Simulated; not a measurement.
# SiPNH8O: molecular dynamics (part 1 of 4)

- system: SiPNH8O
- method: RKS PBE0-D4/def2-SVP

It belongs to a series of runs on one base structure; here: dynamics from the highest image of the converged band. Figures and captions count atoms from 1; the log counts them from 0 in places.

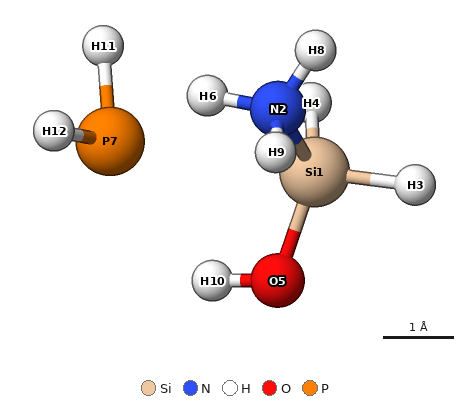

Fig. 1: The input geometry (ball-and-stick view, seen at a tilt; atoms are numbered from 1 in the order of the input).

### Input
```yaml
crystal:
  periodic: [false, false, false]
  atoms:
    - { symbol: Si, position_ang: [-0.789432, 0.312199, 0.89358] }
    - { symbol: "N", position_ang: [-0.126188, -1.328634, 0.206041] }
    - { symbol: H, position_ang: [-1.540386, -0.262585, 2.053305] }
    - { symbol: H, position_ang: [-1.793195, 0.813747, -0.073822] }
    - { symbol: O, position_ang: [0.341184, 1.242447, 1.644978] }
    - { symbol: H, position_ang: [0.323265, -0.873561, -0.669326] }
    - { symbol: P, position_ang: [0.902805, 1.101442, -1.426641] }
    - { symbol: H, position_ang: [-0.829112, -2.047103, 0.004839] }
    - { symbol: H, position_ang: [0.608426, -1.732821, 0.793341] }
    - { symbol: H, position_ang: [0.872295, 1.70626, 0.973508] }
    - { symbol: H, position_ang: [0.072929, 0.844503, -2.560489] }
    - { symbol: H, position_ang: [1.957409, 0.224207, -1.839315] }
basis:
  gaussian: { orbitals: def2-SVP }
hamiltonian:
  xc: pbe0
  dispersion: d4
md:
  timestep: 0.5
  n_steps: 200
  ensemble: nve
  temperature: 100.0
  initial_velocities: maxwell_boltzmann
  seed: 2940
```

Machine: 2 threads of Intel Xeon (Granite Rapids), 12 GiB of memory available, shared host.

Command:
```bash
dft run input.yaml --threads 2 --pin off --max-ram 3072MiB --backend cpu --events-out ev --progress --plain --runs-dir out
```

### Log
```
Engine: dft, x86_64-unknown-linux-gnu
Functional definition: PBE0
  parameter a = 0.25
  parameter kappa = 0.804
  parameter beta = 0.06672455060314922
  exchange = (1 - a)*pbe_x(kappa = kappa, mu = beta*pi^2/3) + a*exact_x
  correlation = pbe_c(beta = beta)
1082 factors; integrals over basis functions are off by at most 3.2e-4 eV
mean field evaluation 1: about -20808.6563 eV, gradient 5.6e1 eV
mean field evaluation 2: about -20802.2126 eV, gradient 8.1e1 eV
mean field evaluation 4: about -20814.5859 eV, gradient 3.0e0 eV
mean field evaluation 8: about -20814.6151 eV, gradient 3.4e-2 eV
mean field -20814.61510186 eV, -764.9229963406 hartree, gradient 7.1e-5 eV, S^2 0.000000; 0 other end points of the search recorded, 0 dependent functions left out
the calculation of the forces begins
reference -20814.61512814 eV, -764.9229973063 hartree; 26, 26 occupied and 78, 78 virtual orbitals, 1082 factors
md step     0: t =     0.00 fs  T =   100.0 K  F+E_penalty+E_count = -20814.83729329 eV  E_kin = 0.129260 eV  conserved = -20814.70803329 eV  (24 SCF iters)
these checks for a lower state are left out or cut short: starts, cluster_reference, orbital_swaps, neighbouring_geometries, increment
1082 factors; integrals over basis functions are off by at most 3.2e-4 eV
mean field evaluation 16: about -20814.5999 eV, gradient 7.4e-1 eV
mean field -20814.61262870 eV, -764.9229054534 hartree, gradient 4.2e-5 eV, S^2 0.000000; 0 other end points of the search recorded, 0 dependent functions left out
the calculation of the forces begins
reference -20814.61265496 eV, -764.9229064188 hartree; 26, 26 occupied and 78, 78 virtual orbitals, 1082 factors
md step     1: t =     0.50 fs  T =    98.2 K  F+E_penalty+E_count = -20814.83485947 eV  E_kin = 0.126878 eV  conserved = -20814.70798138 eV  (26 SCF iters)
[... from here on the SCF iterations and repeated set-up lines of each step are left out, up to the last step ...]
md step     2: t =     1.00 fs  T =    93.3 K  F+E_penalty+E_count = -20814.82842865 eV  E_kin = 0.120584 eV  conserved = -20814.70784443 eV  (26 SCF iters)
md step     3: t =     1.50 fs  T =    87.0 K  F+E_penalty+E_count = -20814.82013438 eV  E_kin = 0.112459 eV  conserved = -20814.70767573 eV  (26 SCF iters)
md step     4: t =     2.00 fs  T =    81.3 K  F+E_penalty+E_count = -20814.81259991 eV  E_kin = 0.105057 eV  conserved = -20814.70754311 eV  (24 SCF iters)
md step     5: t =     2.50 fs  T =    77.7 K  F+E_penalty+E_count = -20814.80788597 eV  E_kin = 0.100388 eV  conserved = -20814.70749788 eV  (23 SCF iters)
md step     6: t =     3.00 fs  T =    76.7 K  F+E_penalty+E_count = -20814.80669787 eV  E_kin = 0.099148 eV  conserved = -20814.70754991 eV  (23 SCF iters)
md step     7: t =     3.50 fs  T =    77.8 K  F+E_penalty+E_count = -20814.80823157 eV  E_kin = 0.100567 eV  conserved = -20814.70766445 eV  (24 SCF iters)
md step     8: t =     4.00 fs  T =    79.6 K  F+E_penalty+E_count = -20814.81070160 eV  E_kin = 0.102918 eV  conserved = -20814.70778346 eV  (24 SCF iters)
md step     9: t =     4.50 fs  T =    80.8 K  F+E_penalty+E_count = -20814.81223666 eV  E_kin = 0.104382 eV  conserved = -20814.70785502 eV  (24 SCF iters)
md step    10: t =     5.00 fs  T =    80.3 K  F+E_penalty+E_count = -20814.81169084 eV  E_kin = 0.103836 eV  conserved = -20814.70785509 eV  (24 SCF iters)
md step    11: t =     5.50 fs  T =    78.3 K  F+E_penalty+E_count = -20814.80902939 eV  E_kin = 0.101236 eV  conserved = -20814.70779324 eV  (24 SCF iters)
md step    12: t =     6.00 fs  T =    75.4 K  F+E_penalty+E_count = -20814.80518726 eV  E_kin = 0.097482 eV  conserved = -20814.70770501 eV  (24 SCF iters)
md step    13: t =     6.50 fs  T =    72.6 K  F+E_penalty+E_count = -20814.80152010 eV  E_kin = 0.093886 eV  conserved = -20814.70763452 eV  (23 SCF iters)
md step    14: t =     7.00 fs  T =    70.8 K  F+E_penalty+E_count = -20814.79911641 eV  E_kin = 0.091501 eV  conserved = -20814.70761504 eV  (23 SCF iters)
md step    15: t =     7.50 fs  T =    70.1 K  F+E_penalty+E_count = -20814.79827796 eV  E_kin = 0.090623 eV  conserved = -20814.70765449 eV  (23 SCF iters)
md step    16: t =     8.00 fs  T =    70.1 K  F+E_penalty+E_count = -20814.79839366 eV  E_kin = 0.090661 eV  conserved = -20814.70773288 eV  (22 SCF iters)
md step    17: t =     8.50 fs  T =    70.0 K  F+E_penalty+E_count = -20814.79825215 eV  E_kin = 0.090441 eV  conserved = -20814.70781127 eV  (23 SCF iters)
md step    18: t =     9.00 fs  T =    68.7 K  F+E_penalty+E_count = -20814.79664940 eV  E_kin = 0.088801 eV  conserved = -20814.70784886 eV  (24 SCF iters)
md step    19: t =     9.50 fs  T =    65.9 K  F+E_penalty+E_count = -20814.79302710 eV  E_kin = 0.085207 eV  conserved = -20814.70781981 eV  (23 SCF iters)
md step    20: t =    10.00 fs  T =    62.0 K  F+E_penalty+E_count = -20814.78786916 eV  E_kin = 0.080143 eV  conserved = -20814.70772635 eV  (25 SCF iters)
md step    21: t =    10.50 fs  T =    58.1 K  F+E_penalty+E_count = -20814.78265467 eV  E_kin = 0.075052 eV  conserved = -20814.70760255 eV  (23 SCF iters)
md step    22: t =    11.00 fs  T =    55.6 K  F+E_penalty+E_count = -20814.77931761 eV  E_kin = 0.071814 eV  conserved = -20814.70750387 eV  (23 SCF iters)
md step    23: t =    11.50 fs  T =    55.6 K  F+E_penalty+E_count = -20814.77938447 eV  E_kin = 0.071902 eV  conserved = -20814.70748249 eV  (23 SCF iters)
md step    24: t =    12.00 fs  T =    58.5 K  F+E_penalty+E_count = -20814.78317569 eV  E_kin = 0.075618 eV  conserved = -20814.70755791 eV  (23 SCF iters)
md step    25: t =    12.50 fs  T =    63.3 K  F+E_penalty+E_count = -20814.78951138 eV  E_kin = 0.081808 eV  conserved = -20814.70770323 eV  (23 SCF iters)
md step    26: t =    13.00 fs  T =    68.3 K  F+E_penalty+E_count = -20814.79613012 eV  E_kin = 0.088273 eV  conserved = -20814.70785670 eV  (23 SCF iters)
md step    27: t =    13.50 fs  T =    71.7 K  F+E_penalty+E_count = -20814.80063776 eV  E_kin = 0.092684 eV  conserved = -20814.70795367 eV  (23 SCF iters)
md step    28: t =    14.00 fs  T =    72.4 K  F+E_penalty+E_count = -20814.80150597 eV  E_kin = 0.093548 eV  conserved = -20814.70795755 eV  (23 SCF iters)
md step    29: t =    14.50 fs  T =    70.2 K  F+E_penalty+E_count = -20814.79864606 eV  E_kin = 0.090772 eV  conserved = -20814.70787370 eV  (24 SCF iters)
md step    30: t =    15.00 fs  T =    66.2 K  F+E_penalty+E_count = -20814.79333643 eV  E_kin = 0.085594 eV  conserved = -20814.70774273 eV  (23 SCF iters)
md step    31: t =    15.50 fs  T =    61.9 K  F+E_penalty+E_count = -20814.78760028 eV  E_kin = 0.079980 eV  conserved = -20814.70761979 eV  (23 SCF iters)
md step    32: t =    16.00 fs  T =    58.6 K  F+E_penalty+E_count = -20814.78335122 eV  E_kin = 0.075801 eV  conserved = -20814.70754989 eV  (24 SCF iters)
md step    33: t =    16.50 fs  T =    57.3 K  F+E_penalty+E_count = -20814.78168132 eV  E_kin = 0.074129 eV  conserved = -20814.70755276 eV  (24 SCF iters)
md step    34: t =    17.00 fs  T =    58.0 K  F+E_penalty+E_count = -20814.78254964 eV  E_kin = 0.074932 eV  conserved = -20814.70761801 eV  (23 SCF iters)
md step    35: t =    17.50 fs  T =    59.7 K  F+E_penalty+E_count = -20814.78493938 eV  E_kin = 0.077226 eV  conserved = -20814.70771357 eV  (24 SCF iters)
md step    36: t =    18.00 fs  T =    61.6 K  F+E_penalty+E_count = -20814.78736240 eV  E_kin = 0.079563 eV  conserved = -20814.70779890 eV  (23 SCF iters)
md step    37: t =    18.50 fs  T =    62.4 K  F+E_penalty+E_count = -20814.78849810 eV  E_kin = 0.080659 eV  conserved = -20814.70783931 eV  (24 SCF iters)
md step    38: t =    19.00 fs  T =    61.8 K  F+E_penalty+E_count = -20814.78773816 eV  E_kin = 0.079920 eV  conserved = -20814.70781791 eV  (24 SCF iters)
md step    39: t =    19.50 fs  T =    60.1 K  F+E_penalty+E_count = -20814.78544146 eV  E_kin = 0.077697 eV  conserved = -20814.70774439 eV  (24 SCF iters)
md step    40: t =    20.00 fs  T =    58.1 K  F+E_penalty+E_count = -20814.78276885 eV  E_kin = 0.075114 eV  conserved = -20814.70765494 eV  (23 SCF iters)
md step    41: t =    20.50 fs  T =    56.9 K  F+E_penalty+E_count = -20814.78111022 eV  E_kin = 0.073512 eV  conserved = -20814.70759852 eV  (22 SCF iters)
md step    42: t =    21.00 fs  T =    57.0 K  F+E_penalty+E_count = -20814.78133041 eV  E_kin = 0.073720 eV  conserved = -20814.70761048 eV  (24 SCF iters)
md step    43: t =    21.50 fs  T =    58.4 K  F+E_penalty+E_count = -20814.78323461 eV  E_kin = 0.075545 eV  conserved = -20814.70768921 eV  (22 SCF iters)
md step    44: t =    22.00 fs  T =    60.2 K  F+E_penalty+E_count = -20814.78559971 eV  E_kin = 0.077806 eV  conserved = -20814.70779402 eV  (24 SCF iters)
md step    45: t =    22.50 fs  T =    61.1 K  F+E_penalty+E_count = -20814.78679913 eV  E_kin = 0.078931 eV  conserved = -20814.70786801 eV  (24 SCF iters)
md step    46: t =    23.00 fs  T =    60.2 K  F+E_penalty+E_count = -20814.78567477 eV  E_kin = 0.077804 eV  conserved = -20814.70787062 eV  (24 SCF iters)
md step    47: t =    23.50 fs  T =    57.5 K  F+E_penalty+E_count = -20814.78216274 eV  E_kin = 0.074364 eV  conserved = -20814.70779877 eV  (24 SCF iters)
md step    48: t =    24.00 fs  T =    53.9 K  F+E_penalty+E_count = -20814.77735138 eV  E_kin = 0.069666 eV  conserved = -20814.70768518 eV  (23 SCF iters)
md step    49: t =    24.50 fs  T =    50.6 K  F+E_penalty+E_count = -20814.77298681 eV  E_kin = 0.065408 eV  conserved = -20814.70757897 eV  (24 SCF iters)
md step    50: t =    25.00 fs  T =    48.9 K  F+E_penalty+E_count = -20814.77071546 eV  E_kin = 0.063194 eV  conserved = -20814.70752190 eV  (23 SCF iters)
md step    51: t =    25.50 fs  T =    49.4 K  F+E_penalty+E_count = -20814.77143118 eV  E_kin = 0.063899 eV  conserved = -20814.70753190 eV  (24 SCF iters)
md step    52: t =    26.00 fs  T =    52.1 K  F+E_penalty+E_count = -20814.77498512 eV  E_kin = 0.067385 eV  conserved = -20814.70759997 eV  (23 SCF iters)
md step    53: t =    26.50 fs  T =    56.2 K  F+E_penalty+E_count = -20814.78031792 eV  E_kin = 0.072620 eV  conserved = -20814.70769746 eV  (23 SCF iters)
md step    54: t =    27.00 fs  T =    60.4 K  F+E_penalty+E_count = -20814.78590713 eV  E_kin = 0.078119 eV  conserved = -20814.70778775 eV  (23 SCF iters)
md step    55: t =    27.50 fs  T =    63.8 K  F+E_penalty+E_count = -20814.79034887 eV  E_kin = 0.082512 eV  conserved = -20814.70783676 eV  (25 SCF iters)
md step    56: t =    28.00 fs  T =    65.8 K  F+E_penalty+E_count = -20814.79289605 eV  E_kin = 0.085073 eV  conserved = -20814.70782270 eV  (25 SCF iters)
md step    57: t =    28.50 fs  T =    66.6 K  F+E_penalty+E_count = -20814.79379614 eV  E_kin = 0.086052 eV  conserved = -20814.70774436 eV  (26 SCF iters)
md step    58: t =    29.00 fs  T =    67.1 K  F+E_penalty+E_count = -20814.79429546 eV  E_kin = 0.086670 eV  conserved = -20814.70762586 eV  (24 SCF iters)
md step    59: t =    29.50 fs  T =    68.6 K  F+E_penalty+E_count = -20814.79624465 eV  E_kin = 0.088732 eV  conserved = -20814.70751283 eV  (26 SCF iters)
md step    60: t =    30.00 fs  T =    72.7 K  F+E_penalty+E_count = -20814.80139178 eV  E_kin = 0.093940 eV  conserved = -20814.70745189 eV  (25 SCF iters)
md step    61: t =    30.50 fs  T =    79.8 K  F+E_penalty+E_count = -20814.81066804 eV  E_kin = 0.103203 eV  conserved = -20814.70746501 eV  (25 SCF iters)
md step    62: t =    31.00 fs  T =    90.0 K  F+E_penalty+E_count = -20814.82386039 eV  E_kin = 0.116327 eV  conserved = -20814.70753387 eV  (24 SCF iters)
md step    63: t =    31.50 fs  T =   102.3 K  F+E_penalty+E_count = -20814.83990072 eV  E_kin = 0.132292 eV  conserved = -20814.70760829 eV  (26 SCF iters)
md step    64: t =    32.00 fs  T =   116.0 K  F+E_penalty+E_count = -20814.85763311 eV  E_kin = 0.149997 eV  conserved = -20814.70763615 eV  (25 SCF iters)
md step    65: t =    32.50 fs  T =   130.8 K  F+E_penalty+E_count = -20814.87661503 eV  E_kin = 0.169022 eV  conserved = -20814.70759316 eV  (25 SCF iters)
md step    66: t =    33.00 fs  T =   147.0 K  F+E_penalty+E_count = -20814.89750601 eV  E_kin = 0.190012 eV  conserved = -20814.70749353 eV  (24 SCF iters)
md step    67: t =    33.50 fs  T =   165.9 K  F+E_penalty+E_count = -20814.92187143 eV  E_kin = 0.214491 eV  conserved = -20814.70738010 eV  (24 SCF iters)
md step    68: t =    34.00 fs  T =   189.0 K  F+E_penalty+E_count = -20814.95154808 eV  E_kin = 0.244245 eV  conserved = -20814.70730303 eV  (24 SCF iters)
md step    69: t =    34.50 fs  T =   217.1 K  F+E_penalty+E_count = -20814.98788663 eV  E_kin = 0.280582 eV  conserved = -20814.70730470 eV  (24 SCF iters)
md step    70: t =    35.00 fs  T =   250.4 K  F+E_penalty+E_count = -20815.03112450 eV  E_kin = 0.323712 eV  conserved = -20814.70741227 eV  (25 SCF iters)
md step    71: t =    35.50 fs  T =   288.1 K  F+E_penalty+E_count = -20815.07998669 eV  E_kin = 0.372341 eV  conserved = -20814.70764528 eV  (24 SCF iters)
md step    72: t =    36.00 fs  T =   327.6 K  F+E_penalty+E_count = -20815.13145324 eV  E_kin = 0.423437 eV  conserved = -20814.70801637 eV  (25 SCF iters, 3 dispersion substeps)
md step    73: t =    36.50 fs  T =   365.3 K  F+E_penalty+E_count = -20815.18065596 eV  E_kin = 0.472131 eV  conserved = -20814.70852498 eV  (25 SCF iters, 3 dispersion substeps)
md step    74: t =    37.00 fs  T =   396.0 K  F+E_penalty+E_count = -20815.22100718 eV  E_kin = 0.511873 eV  conserved = -20814.70913389 eV  (24 SCF iters, 3 dispersion substeps)
md step    75: t =    37.50 fs  T =   414.0 K  F+E_penalty+E_count = -20815.24489452 eV  E_kin = 0.535163 eV  conserved = -20814.70973200 eV  (24 SCF iters, 3 dispersion substeps)
md step    76: t =    38.00 fs  T =   414.2 K  F+E_penalty+E_count = -20815.24544420 eV  E_kin = 0.535338 eV  conserved = -20814.71010588 eV  (24 SCF iters, 3 dispersion substeps)
md step    77: t =    38.50 fs  T =   394.3 K  F+E_penalty+E_count = -20815.21967228 eV  E_kin = 0.509701 eV  conserved = -20814.70997127 eV  (25 SCF iters, 3 dispersion substeps)
md step    78: t =    39.00 fs  T =   358.5 K  F+E_penalty+E_count = -20815.17245370 eV  E_kin = 0.463334 eV  conserved = -20814.70912002 eV  (24 SCF iters, 3 dispersion substeps)
md step    79: t =    39.50 fs  T =   318.3 K  F+E_penalty+E_count = -20815.11906529 eV  E_kin = 0.411389 eV  conserved = -20814.70767645 eV  (24 SCF iters, 3 dispersion substeps)
md step    80: t =    40.00 fs  T =   291.2 K  F+E_penalty+E_count = -20815.08271591 eV  E_kin = 0.376462 eV  conserved = -20814.70625412 eV  (24 SCF iters, 3 dispersion substeps)
md step    81: t =    40.50 fs  T =   293.6 K  F+E_penalty+E_count = -20815.08524978 eV  E_kin = 0.379563 eV  conserved = -20814.70568651 eV  (24 SCF iters, 3 dispersion substeps)
md step    82: t =    41.00 fs  T =   331.7 K  F+E_penalty+E_count = -20815.13514830 eV  E_kin = 0.428761 eV  conserved = -20814.70638751 eV  (25 SCF iters, 3 dispersion substeps)
md step    83: t =    41.50 fs  T =   397.5 K  F+E_penalty+E_count = -20815.22172840 eV  E_kin = 0.513757 eV  conserved = -20814.70797145 eV  (24 SCF iters, 3 dispersion substeps)
md step    84: t =    42.00 fs  T =   472.8 K  F+E_penalty+E_count = -20815.32070895 eV  E_kin = 0.611124 eV  conserved = -20814.70958521 eV  (24 SCF iters, 3 dispersion substeps)
md step    85: t =    42.50 fs  T =   538.5 K  F+E_penalty+E_count = -20815.40659799 eV  E_kin = 0.696034 eV  conserved = -20814.71056436 eV  (25 SCF iters, 3 dispersion substeps)
md step    86: t =    43.00 fs  T =   581.8 K  F+E_penalty+E_count = -20815.46274100 eV  E_kin = 0.751989 eV  conserved = -20814.71075235 eV  (24 SCF iters, 3 dispersion substeps)
md step    87: t =    43.50 fs  T =   598.7 K  F+E_penalty+E_count = -20815.48422953 eV  E_kin = 0.773867 eV  conserved = -20814.71036250 eV  (24 SCF iters, 3 dispersion substeps)
md step    88: t =    44.00 fs  T =   592.2 K  F+E_penalty+E_count = -20815.47523424 eV  E_kin = 0.765533 eV  conserved = -20814.70970165 eV  (24 SCF iters, 3 dispersion substeps)
md step    89: t =    44.50 fs  T =   569.1 K  F+E_penalty+E_count = -20815.44460732 eV  E_kin = 0.735603 eV  conserved = -20814.70900467 eV  (24 SCF iters, 3 dispersion substeps)
md step    90: t =    45.00 fs  T =   536.8 K  F+E_penalty+E_count = -20815.40230615 eV  E_kin = 0.693910 eV  conserved = -20814.70839567 eV  (24 SCF iters, 3 dispersion substeps)
md step    91: t =    45.50 fs  T =   502.4 K  F+E_penalty+E_count = -20815.35736181 eV  E_kin = 0.649447 eV  conserved = -20814.70791507 eV  (24 SCF iters, 3 dispersion substeps)
md step    92: t =    46.00 fs  T =   471.6 K  F+E_penalty+E_count = -20815.31711839 eV  E_kin = 0.609563 eV  conserved = -20814.70755500 eV  (25 SCF iters, 3 dispersion substeps)
md step    93: t =    46.50 fs  T =   448.7 K  F+E_penalty+E_count = -20815.28722572 eV  E_kin = 0.579935 eV  conserved = -20814.70729061 eV  (26 SCF iters, 3 dispersion substeps)
md step    94: t =    47.00 fs  T =   437.0 K  F+E_penalty+E_count = -20815.27192581 eV  E_kin = 0.564825 eV  conserved = -20814.70710103 eV  (26 SCF iters, 3 dispersion substeps)
md step    95: t =    47.50 fs  T =   438.9 K  F+E_penalty+E_count = -20815.27429994 eV  E_kin = 0.567315 eV  conserved = -20814.70698493 eV  (26 SCF iters, 3 dispersion substeps)
md step    96: t =    48.00 fs  T =   455.9 K  F+E_penalty+E_count = -20815.29624421 eV  E_kin = 0.589280 eV  conserved = -20814.70696431 eV  (24 SCF iters, 3 dispersion substeps)
md step    97: t =    48.50 fs  T =   488.2 K  F+E_penalty+E_count = -20815.33811308 eV  E_kin = 0.631037 eV  conserved = -20814.70707573 eV  (24 SCF iters, 3 dispersion substeps)
md step    98: t =    49.00 fs  T =   534.4 K  F+E_penalty+E_count = -20815.39817194 eV  E_kin = 0.690820 eV  conserved = -20814.70735172 eV  (24 SCF iters, 3 dispersion substeps)
md step    99: t =    49.50 fs  T =   591.3 K  F+E_penalty+E_count = -20815.47213088 eV  E_kin = 0.764323 eV  conserved = -20814.70780763 eV  (24 SCF iters, 3 dispersion substeps)
md step   100: t =    50.00 fs  T =   653.4 K  F+E_penalty+E_count = -20815.55297289 eV  E_kin = 0.844535 eV  conserved = -20814.70843764 eV  (24 SCF iters, 3 dispersion substeps)
md step   101: t =    50.50 fs  T =   713.2 K  F+E_penalty+E_count = -20815.63114710 eV  E_kin = 0.921934 eV  conserved = -20814.70921296 eV  (24 SCF iters, 3 dispersion substeps)
md step   102: t =    51.00 fs  T =   762.1 K  F+E_penalty+E_count = -20815.69517854 eV  E_kin = 0.985118 eV  conserved = -20814.71006046 eV  (24 SCF iters, 3 dispersion substeps)
md step   103: t =    51.50 fs  T =   790.8 K  F+E_penalty+E_count = -20815.73299934 eV  E_kin = 1.022177 eV  conserved = -20814.71082199 eV  (25 SCF iters, 3 dispersion substeps)
md step   104: t =    52.00 fs  T =   791.7 K  F+E_penalty+E_count = -20815.73457536 eV  E_kin = 1.023359 eV  conserved = -20814.71121591 eV  (24 SCF iters, 3 dispersion substeps)
md step   105: t =    52.50 fs  T =   762.3 K  F+E_penalty+E_count = -20815.69621523 eV  E_kin = 0.985331 eV  conserved = -20814.71088446 eV  (24 SCF iters, 3 dispersion substeps)
```

Run time: the PBE0-D4/def2-SVP dynamics run behind this (12 atoms in its input) took 7.9 min of wall time on 2 threads of Intel Xeon 6975P-C (Granite Rapids). The machine was shared, and the program was a development build.
